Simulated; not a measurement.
Input of the run:

```
crystal:
  lattice:
    - [3.6078423012, 0.0, 0.0]
    - [-1.8039211506, 3.1244830857, 0.0]
    - [0.0, 0.0, 11.6652568095]
  atoms:
    - { symbol: Cm, position: [0.0, 0.0, 0.0], spin: 8.06 }
    - { symbol: Cm, position: [0.0, 0.0, 0.5], spin: 8.06 }
    - { symbol: Cm, position: [0.3333333333, 0.6666666667, 0.25], spin: -7.97 }
    - { symbol: Cm, position: [0.6666666667, 0.3333333333, 0.75], spin: -7.97 }
basis:
  ecutwfc: 600
  ecutrho_ratio: 5
kpoints:
  mp_grid: { grid: [12, 12, 4] }
  band_path:
    path:
      - [[0.0, 0.0, 0.0], [0.5, 0.0, 0.0], [0.33333333, 0.33333333, 0.0], [0.0, 0.0, 0.0], [0.0, 0.0, 0.5], [0.5, 0.0, 0.5], [0.33333333, 0.33333333, 0.5], [0.0, 0.0, 0.5]]
      - [[0.5, 0.0, 0.5], [0.5, 0.0, 0.0]]
      - [[0.33333333, 0.33333333, 0.5], [0.33333333, 0.33333333, 0.0]]
    npoints: 14
hamiltonian:
  xc: r2scan
scf:
  occupations: { method: gaussian, width: 0.05 }
  n_extra_bands: 46
output:
  forces: true
  stress: true
  eigenvalues: true
  populations: true
  hubbard: { sites: [{ species: Cm, l: f }] }
  dos: { projected: true, de: 0.02, nscf_kmesh: { grid: [18, 18, 6] } }
  bader: false
  write_density: true
  write_potential: true
  elf: true
  volumetric_format: npy
magnetization:
  spin_polarized: true
checkpoint:
  read: start.run
  write: ck
  compress: false
  write_wavefunctions: false
  write_every: 100000
```

Command:
```bash
dft run input.yaml --threads 16 --pin off --max-ram 24576MiB --backend cpu --events-out ev --progress --plain --runs-dir out
```

How will the Cm f shell be filled?

Counting eigenvalues over 0.6 as filled, Cm (atom A) has 7 filled f states (f⁷), 7 up and 0 down; the eigenvalues sum to 7.1; Cm (atom B) has 7 filled f states (f⁷), 0 up and 7 down; the eigenvalues sum to 7.1. The small eigenvalues come from mixing with neighbours' orbitals.

The run may have settled in a state above the lowest, so this need not be the ground state. Spin-orbit coupling is left out, which matters for Cm.

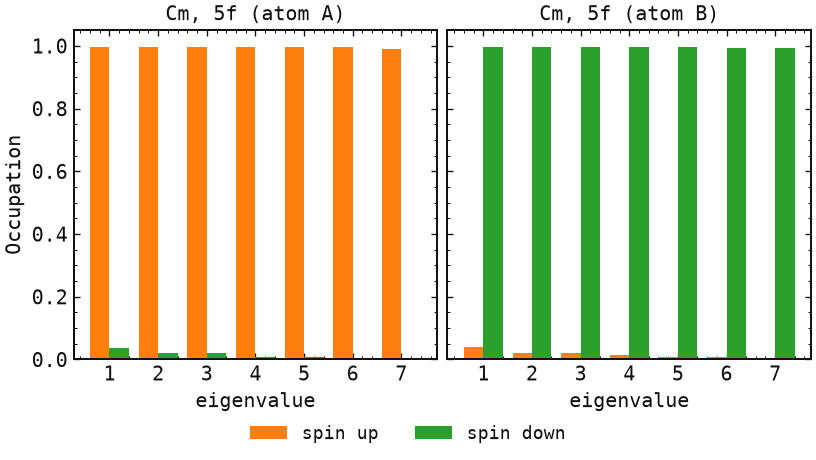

Eigenvalues of the local occupation matrix of the f shell, one panel for each unlike atom (Löwdin-orthogonalised atomic projectors).

A run of the calculation behind this (4 atoms in its input, 2 SCF iterations) took 22 s of wall time on 16 threads of Intel Xeon 6975P-C (Granite Rapids), with a peak memory of 3.5 GiB. The host was shared, and the program was a development build.
